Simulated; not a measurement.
**CH₂InNO: density, localisation and related maps**

Input

```
crystal:
  periodic: [false, false, false]
  atoms:
    - {symbol: C, position_ang: [0.175898, -0.353485, -1.013387]}
    - {symbol: N, position_ang: [0.011107, 0.924610, -0.893688]}
    - {symbol: In, position_ang: [-0.222693, 0.626472, 1.127682]}
    - {symbol: O, position_ang: [0.141164, -1.196816, -0.010782]}
    - {symbol: H, position_ang: [0.358179, -0.788843, -2.005168]}
    - {symbol: H, position_ang: [-0.463645, 0.788052, 2.795343]}
basis:
  gaussian: {orbitals: def2-TZVPP}
hamiltonian: {xc: pbe0, dispersion: d4}
output: {orbitals: {seedname: orbitals}}
```

Run with:

```sh
dft run in.yaml --threads 2 --pin off --events-out ev --progress --plain --max-ram 4352MiB
```

Geometry: PBE0-D4/def2-TZVP; core potentials replace the inner electrons of In.

All numbers below come from RKS PBE0-D4/def2-TZVPP.

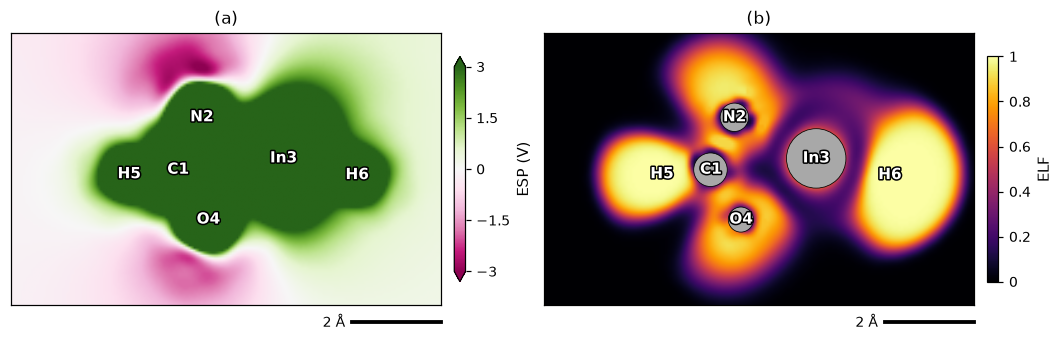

Figure 1. (a) electrostatic potential; (b) ELF on the molecular plane. Grey discs cover the atomic cores in the ELF map.

Q: Describe what can be read from this map.

A: The plane passes through C, N, In, O and H nuclei.
C–N (1.29 Å): the ELF peaks at about 0.90 between the atoms (localised, covalent bonding).
C–O (1.31 Å): the ELF peaks at about 0.85 between the atoms; a shared but strongly polarised pair.
In–N (2.06 Å): the ELF peaks at about 0.80 in the valence shell of N, 0.7 Å from its nucleus, and is about 0.25 at the midpoint.
In–O (2.18 Å): the ELF peaks at about 0.85 in the valence shell of O, 0.6 Å from its nucleus, and drops to about 0.15 between the two atoms.
C–In (2.39 Å): the ELF is about 0.15 at the midpoint.
The ELF also peaks beside O4 and N2, away from the bonds: lone-pair regions.
In this plane, outside the dense part of the molecule, the potential is most negative (−3.1 V) near N2.

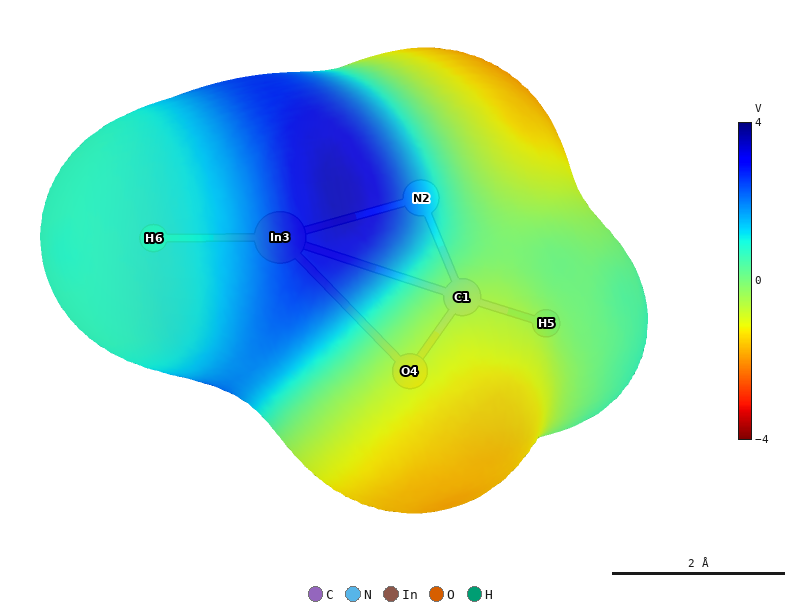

Figure 2. The electrostatic potential painted on the density surface at 0.002 e/bohr³, seen at a tilt; the colour scale runs from red (negative) to blue (positive).

Q: Which sites attract a positive test charge, and which a negative one?

A: A positive charge is drawn to the negative regions and a negative charge to the positive ones. The most negative region (about −2.1 V) lies over N2, the most positive (about +3.3 V) over In3. N2 is a likely acceptor of a hydrogen bond.

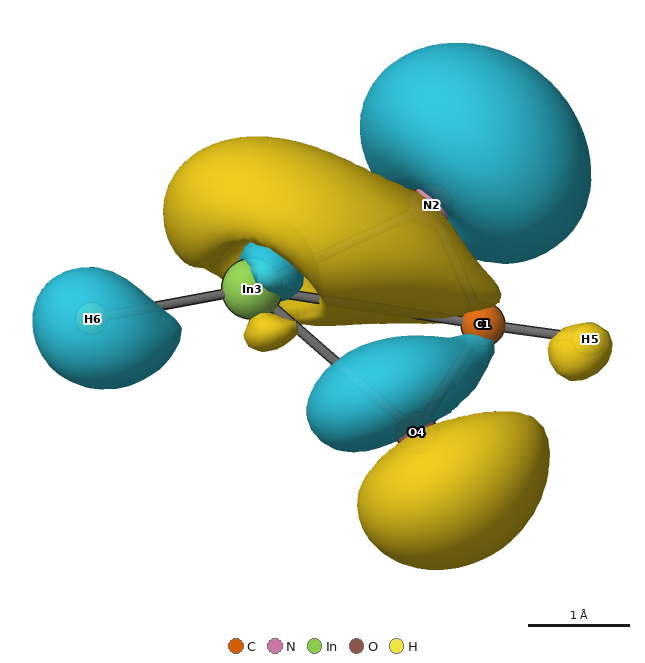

Figure 3. The HOMO at ±0.08 Å⁻³ᐟ² (yellow and cyan are the two phases), seen at a tilt.

Q: Where does this orbital lie, and at what energy?

A: It lies mainly on N2 (about 50 %), O4 (about 25 %), In3 (about 15 %) and C1 (about 5 %); it is symmetric in the molecular plane (an in-plane orbital: σ, lone-pair or in-plane π type); largely a combination of lone pairs on N2 and O4. Its energy is −6.85 eV.

Cost: the PBE0-D4/def2-TZVPP single point behind this (6 atoms in its input) took 3.1 s of wall time on 2 threads of Arm Neoverse V1. The host was shared, so the time is rough. The program was a development build.
